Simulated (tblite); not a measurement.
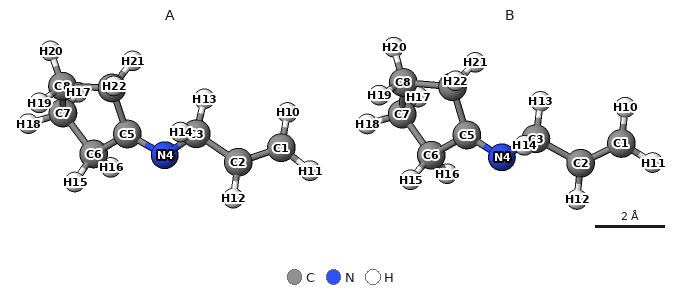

Two geometries of C₈H₁₃N, drawn at one scale. One is the start of a relaxation, the other its converged end. The picture is a ball-and-stick view, seen at a tilt.

The calculation used GFN2-xTB geometry optimisation, gas phase (tblite 0.8.0). 

Which geometry has the lower energy?

Answer. Structure B is the relaxed one. An H atom moves most after the best rigid fit: 0.73 Å. By element the largest moves are H 0.73 Å, C 0.25 Å, N 0.15 Å. Among the contacts that change: C–N 1.287 → 1.255 Å, C–C 1.348 → 1.319 Å, C–C 1.481 → 1.499 Å, C–H 1.094 → 1.080 Å. Among the angles between lasting bonds that change: C–C–C 112.3° → 109.0°, C–N–C 118.9° → 122.2°, N–C–C 126.2° → 129.4°. After 136 geometry steps the energy has fallen by 3.23 kcal/mol. The run took 1 s on 1 thread of Arm Neoverse V1, on a shared host.
